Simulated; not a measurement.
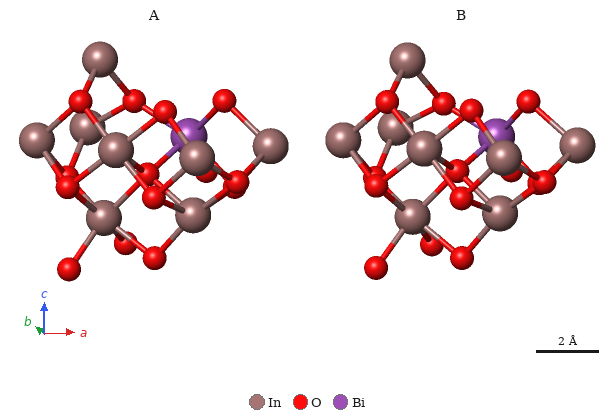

Two geometries of a defect cell of composition In31O48Bi (cell charge −1), drawn at one scale. One is the start of a relaxation, the other its converged end. Style: ball-and-stick. Shown: the atoms within 4.2 Å of the atom that moves most (axes of the cell of the calculation (origin shifted)), slightly off an axis.

Computed with DFT, PBEsol, PAW, plane waves. Set-up: plane-wave cutoff 420 eV; k-point mesh 1 × 1 × 1; mesh shifted by (0.25, 0.25, 0.25); collinear spin; atoms relaxed in a fixed cell; force threshold 0.03 eV/Å; at most 80 steps.

### Which one is relaxed?

Structure A is the relaxed one. An O atom moves most: 0.17 Å roughly along [−1 −1 −1]. By element the largest moves are O 0.17 Å, In 0.09 Å, Bi 0.02 Å. The cell stays as it was. Among the contacts that change: Bi–O 2.197 → 2.362 Å, Bi–O 2.106 → 2.255 Å, Bi–O 2.207 → 2.319 Å, Bi–O 2.148 → 2.258 Å. Bond angles that change, for instance: In–O–In 98.0° → 102.0°, In–O–In 98.9° → 102.8°, O–In–O 139.5° → 136.0°. The energy falls by 1.252 eV per cell of the calculation in 3 geometry steps. Largest force component: 1.6 eV/Å at the start, 0.03 eV/Å at the end. The program noted that the starting moments weren't kept. Cost: 7.6 s on 1 × NVIDIA GB200 with 8 threads of Arm Neoverse-V2, peak memory 2.1 GiB.

Limits of the set-up: the cell is charged, on a uniform background, and energies carry no finite-size correction.
